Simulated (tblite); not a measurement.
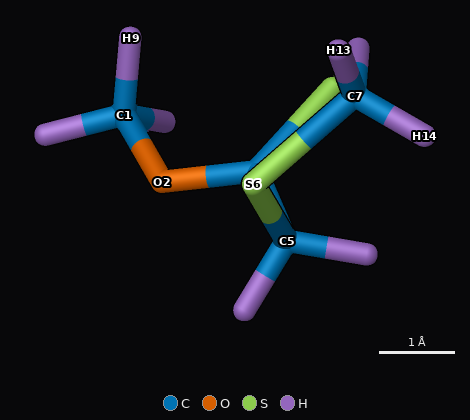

*The starting structure (stick view, seen at a tilt; atoms are numbered from 1 in the order of the input).*

Bond lengths as drawn: C–C 1.49 Å, C–H 1.08 to 1.09 Å, C–O 1.32 to 1.41 Å and C–S 1.64 to 1.84 Å.

**C₄H₈OS₂: molecular dynamics**

The run: molecular dynamics of C₄H₈OS₂, SMILES COC(=S)CSC. Method and program: GFN2-xTB Langevin dynamics, gas phase (tblite 0.8.0).

It belongs to a series of runs on one base structure; here: H on C replaced by SCH3.

The input
```
{"job": {"kind": "md", "xc": "GFN2-xTB", "basis": "xTB", "temperature": 600, "steps": 2000, "every": 50}, "charge": 0, "multiplicity": 1}
C     -2.630796     0.178202     0.684469
O     -1.679424    -0.295548    -0.247773
C     -0.558100     0.390039    -0.394471
S     -0.221693     1.782984     0.393305
C      0.409832    -0.258479    -1.320316
S      1.400483    -1.479490    -0.369190
C      2.558606    -0.356663     0.457303
H     -3.450625    -0.535419     0.671361
H     -2.190527     0.238927     1.683140
H     -2.982598     1.172690     0.397475
H      1.095059     0.463339    -1.758822
H     -0.107362    -0.834520    -2.085825
H      3.130717    -0.959146     1.154320
H      3.217628     0.091985    -0.280643
H      2.004384     0.409089     0.993757
```

The first line tells a small driver script what to run in tblite; the rest is the geometry in Å.

Run on 1 CPU thread, shared host.

Launch command:
```bash
OMP_NUM_THREADS=1 python <driver script> task.json out
```

Output
```
t/fs     T/K      E/eV
    0.0   478.5   -630.85851
   25.0   336.1   -630.08363
   50.0   493.8   -630.31811
   75.0   364.4   -630.09563
  100.0   452.9   -630.07571
  125.0   533.0   -629.92674
  150.0   397.7   -629.81584
  175.0   436.0   -629.77105
  200.0   534.5   -629.87069
  225.0   557.5   -629.84168
  250.0   792.6   -630.16822
  275.0   617.0   -629.84218
  300.0   451.9   -629.50329
  325.0   581.4   -629.60288
  350.0   795.1   -629.67935
  375.0   643.3   -629.70146
  400.0   721.3   -629.85788
  425.0   831.0   -630.03446
  450.0   799.3   -629.96227
  475.0   535.5   -629.49456
  500.0   782.5   -630.01971
  525.0   605.6   -629.72988
  550.0   644.4   -629.77940
  575.0   493.4   -629.56027
  600.0   832.5   -629.77049
  625.0   714.9   -629.67487
  650.0   725.1   -629.90377
  675.0   769.4   -629.96916
  700.0   860.8   -629.70260
  725.0   775.8   -629.69290
  750.0   781.2   -629.88762
  775.0   436.8   -629.52198
  800.0   510.7   -629.81295
  825.0   524.8   -629.93238
  850.0   519.7   -629.91001
  875.0   716.2   -629.83452
  900.0   660.6   -629.25126
  925.0   681.0   -629.61293
  950.0   682.1   -629.52126
  975.0   725.4   -630.00920
 1000.0   613.8   -629.74850
```

Trajectory as extended XYZ (Å, eV, eV/Å), 7 of the 41 frames kept, from step=0 to step=40
```
15
Properties=species:S:1:pos:R:3:forces:R:3 step=0 time_fs=0.0 energy=-630.85851 temperature=478.5
C    -2.6308    0.1782    0.6845   -0.0014  -0.0015   0.0006
O    -1.6794   -0.2955   -0.2478    0.0013  -0.0005   0.0022
C    -0.5581    0.3900   -0.3945    0.0047   0.0010   0.0006
S    -0.2217    1.7830    0.3933    0.0003   0.0004   0.0007
C     0.4098   -0.2585   -1.3203    0.0047  -0.0011  -0.0016
S     1.4005   -1.4795   -0.3692   -0.0026  -0.0009   0.0005
C     2.5586   -0.3567    0.4573   -0.0077   0.0023  -0.0033
H    -3.4506   -0.5354    0.6714   -0.0027   0.0012   0.0003
H    -2.1905    0.2389    1.6831   -0.0013  -0.0017  -0.0016
H    -2.9826    1.1727    0.3975   -0.0017   0.0029   0.0034
H     1.0951    0.4633   -1.7588   -0.0005   0.0042  -0.0035
H    -0.1074   -0.8345   -2.0858    0.0041  -0.0049   0.0014
H     3.1307   -0.9591    1.1543    0.0028  -0.0037   0.0022
H     3.2176    0.0920   -0.2806    0.0034   0.0011  -0.0023
H     2.0044    0.4091    0.9938   -0.0035   0.0012   0.0005
15
Properties=species:S:1:pos:R:3:forces:R:3 step=7 time_fs=175.0 energy=-629.77105 temperature=436.0
C    -3.0458   -0.3205    0.6004    0.4753  -1.1750  -2.0661
O    -1.7300   -0.4582   -0.0743   -2.9957  -2.4485   1.1719
C    -0.9308    0.4340   -0.4421    3.0088   2.1162   0.7938
S    -0.7689    2.0227    0.0694   -0.7419  -0.9328  -0.3657
C     0.2673   -0.1370   -1.2042    0.3693   1.3851  -0.0152
S     1.4960   -1.2726   -0.3513   -0.6315   1.0739   0.6680
C     2.1118   -0.1102    1.0235   -0.2408  -0.2391  -2.0832
H    -3.6306   -1.2906    0.3973    1.1737   1.3194   0.5300
H    -3.0153   -0.0075    1.6044    0.5695  -0.2421   1.3273
H    -3.5368    0.4732    0.1017   -0.7613   0.8714  -0.7894
H     0.9113    0.7890   -1.4385   -0.9637  -1.4901  -0.3568
H    -0.1982   -0.6894   -2.0365    0.8949   0.1894   0.0508
H     3.1866   -0.0735    0.9320    0.1158   0.5780  -0.4766
H     1.5430    0.8151    0.9114    0.5424  -0.1609   0.0450
H     1.9523   -0.5618    1.9428   -0.8148  -0.8449   1.5663
15
Properties=species:S:1:pos:R:3:forces:R:3 step=13 time_fs=325.0 energy=-629.60288 temperature=581.4
C    -2.8618   -0.3250   -0.1575    0.6459  -4.0305  -0.5014
O    -1.7011   -0.3753   -1.0326   -0.5654  -0.3334   1.0286
C    -0.6440    0.3666   -0.7436   -0.1002  -0.0558   0.0502
S    -0.7250    1.7344    0.1324    0.2924   0.2500   0.2257
C     0.5920   -0.2220   -1.3315   -1.0734  -0.6824  -0.5948
S     1.4639   -1.2719   -0.0836   -0.7614  -0.7629  -1.6616
C     1.9376   -0.3390    1.3137    0.3221  -1.5218   1.8385
H    -2.9747   -1.5084    0.3033    0.2249   2.6415  -1.2954
H    -2.6351    0.2243    0.7291   -0.4832   0.9606   0.0152
H    -3.6797   -0.1932   -0.8692   -0.1234   0.5188   0.9299
H     1.1332    0.5134   -1.9303    0.4750  -0.2807   0.4810
H     0.1846   -1.0530   -1.9717    0.6685   0.7083   0.0828
H     3.0020   -0.4243    1.2831    0.8905  -0.1796   0.6665
H     1.7475    0.6678    1.2989   -0.9965   2.2898  -0.2979
H     1.4882   -0.8010    2.2451    0.5841   0.4781  -0.9673
15
Properties=species:S:1:pos:R:3:forces:R:3 step=20 time_fs=500.0 energy=-630.01971 temperature=782.5
C    -2.9573    0.6051   -0.2661    2.4691   1.3135  -3.3101
O    -1.7266   -0.0841   -0.7242   -1.1811  -0.8530   0.6136
C    -0.6116    0.4261   -0.2947    1.4799  -0.0225  -0.7604
S    -0.5347    1.8688    0.4066    0.1886   1.3934   1.0689
C     0.7145   -0.2012   -0.6740   -1.2564  -2.0648  -0.7885
S     1.0041   -1.8319    0.2432   -0.3741  -0.2549  -0.4713
C     1.8968   -1.5457    1.7897   -0.8312   2.0076   0.6325
H    -2.9119    0.7310    0.7829   -0.2336   0.2970   0.7302
H    -2.8384    1.5775   -0.9154   -0.6826  -0.9880   1.7005
H    -3.7630    0.0700   -0.6934   -0.7165  -0.7145   0.0642
H     1.5784    0.3970   -0.5359    0.3469   0.7234   0.2605
H     0.6730   -0.5836   -1.7423    0.0006   0.4264   1.0838
H     1.4255   -1.9800    2.6583   -0.4631  -0.5709  -0.1265
H     2.8978   -1.8833    1.7481    0.9030  -0.1973  -0.3389
H     1.8373   -0.4568    2.0097    0.3504  -0.4955  -0.3586
15
Properties=species:S:1:pos:R:3:forces:R:3 step=27 time_fs=675.0 energy=-629.96916 temperature=769.4
C    -2.9542    0.9361    0.1619   -0.7194  -2.0840  -0.6853
O    -1.8393    0.4972   -0.6105    0.2497   0.7510   0.4459
C    -0.6679    1.0134   -0.2954    0.2483   0.1466   1.5530
S    -0.3467    2.2406    0.7560   -0.5664  -0.0535  -0.2186
C     0.4843    0.2834   -0.8148    0.0614   0.0747  -2.7430
S     0.5888   -1.4989   -0.3016    1.1800   0.9958   0.7553
C     2.1078   -1.3057    0.7120   -0.2768   0.8565   2.4269
H    -3.0351    2.0056    0.2428    0.2958   0.2806   0.4022
H    -3.7774    0.5731   -0.5094    0.1778   0.2476   0.9937
H    -2.9105    0.3395    1.1353   -0.3275   1.1512  -1.0145
H     1.3997    0.9493   -0.7151   -0.8568  -1.3951  -0.0909
H     0.1813    0.1334   -1.9151    0.9135   0.2850   0.9334
H     2.6893   -0.4159    0.4695   -0.3292  -0.1717  -0.4561
H     1.9463   -1.2059    1.8587   -0.5083  -0.0573  -1.6888
H     2.7363   -2.1515    0.6628    0.4578  -1.0275  -0.6133
15
Properties=species:S:1:pos:R:3:forces:R:3 step=33 time_fs=825.0 energy=-629.93238 temperature=524.8
C    -2.5520    0.0375    1.2324    1.1850  -1.9067   1.2397
O    -1.5555   -0.4142    0.2955    0.3222   0.6712  -0.4090
C    -0.5172    0.4429    0.0927   -0.9158  -0.4764  -0.6598
S    -0.3326    1.6206    1.1586    0.8839   1.5567   0.8297
C     0.3877    0.3463   -1.1282   -0.7557  -1.1657   1.5428
S     1.0915   -1.3459   -1.0077    1.1893  -0.5569   1.5522
C     1.8599   -1.4664    0.7806   -0.5342   1.3084  -1.7481
H    -2.8768    0.9868    0.9953   -0.8026   2.0901  -0.9586
H    -3.3908   -0.6750    1.1511    0.6403   0.1470   0.3383
H    -2.1310    0.2066    2.2956   -0.4871  -1.0078  -1.3294
H     1.1184    1.1586   -1.1810   -0.2118  -0.3174   0.1358
H    -0.1847    0.1960   -2.0269   -0.2837   0.4046  -0.4146
H     2.2313   -0.4884    0.9950   -0.0347   0.9057   0.0398
H     1.1645   -1.7351    1.5345   -0.6866  -0.5050   0.1588
H     2.7306   -2.0576    0.7498    0.4915  -1.1477  -0.3174
15
Properties=species:S:1:pos:R:3:forces:R:3 step=40 time_fs=1000.0 energy=-629.74850 temperature=613.8
C    -2.3609   -0.1618    1.2481   -0.0215  -1.5440  -1.3145
O    -1.2520   -0.3247    0.2561   -0.7171  -0.5408   2.2372
C    -0.2750    0.5646    0.1738   -1.2704  -0.2089  -0.7967
S    -0.3452    2.1225    0.6732    0.1570  -0.4468   0.2887
C     0.7536    0.1308   -0.7920    0.4642   0.8612  -2.9920
S     1.4772   -1.5003   -0.9847   -0.1007  -1.1441   1.6278
C     1.7799   -1.6509    0.8559    0.4251   0.0584  -0.0644
H    -2.1146    0.0237    2.3067    0.4447  -0.0434  -0.8045
H    -2.9107    0.6206    0.7955   -0.7799   1.1562   0.1416
H    -3.0425   -1.0870    1.1674    1.4019   1.0352   0.0803
H     1.5903    0.7946   -0.7240    0.6278   0.6693   0.3718
H     0.4561    0.2676   -1.9107   -0.3287   0.1522   1.6107
H     2.7892   -1.2590    1.0717   -0.5238  -0.1217  -0.1127
H     1.0074   -0.9764    1.2110    0.2902  -0.2487   0.5497
H     1.6821   -2.6362    1.3427   -0.0688   0.3661  -0.8229
```

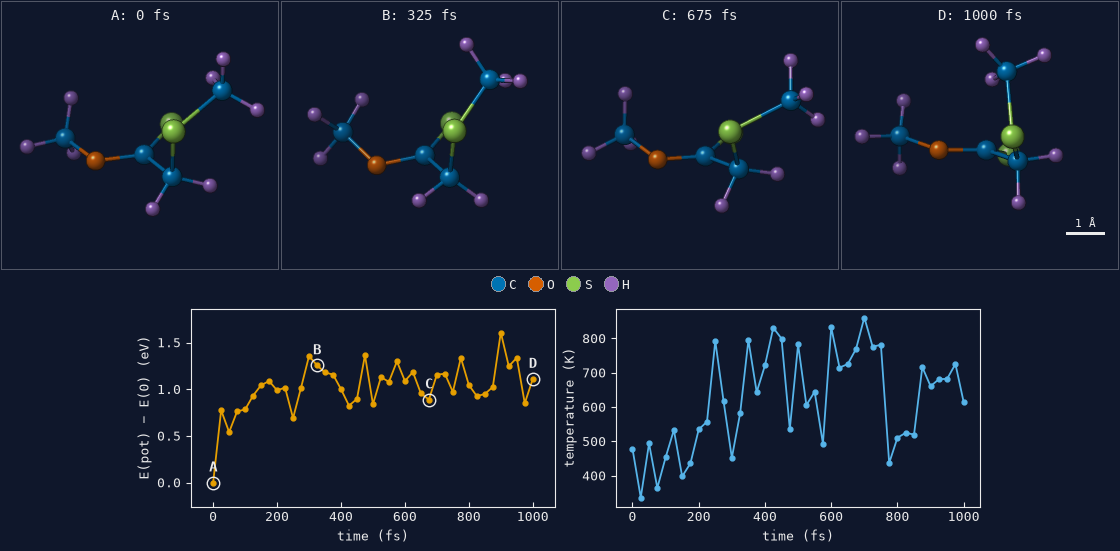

*Frames of the molecular dynamics (ball-and-stick, seen at a tilt) above the curves, on which the letters mark them.*

The trajectory kept here has 41 frames over 1000 fs. The temperature starts at 478 K, ranges from 336 to 861 K and averages 669 K over the second half. The potential energy ends 1.110 eV above its first value. After an unweighted best fit of the last frame on the first, the root-mean-square displacement is 1.33 Å, and H8 has moved furthest (2.35 Å).

Summary

```tsv
quantity	value
outcome	finished
mean temperature over the second half	669 K
trajectory	41 frames kept, 1000 fs
wall time	39 s
peak memory	0.18 GiB
```

Hardware used: one thread of AMD EPYC. The machine was shared with other jobs.
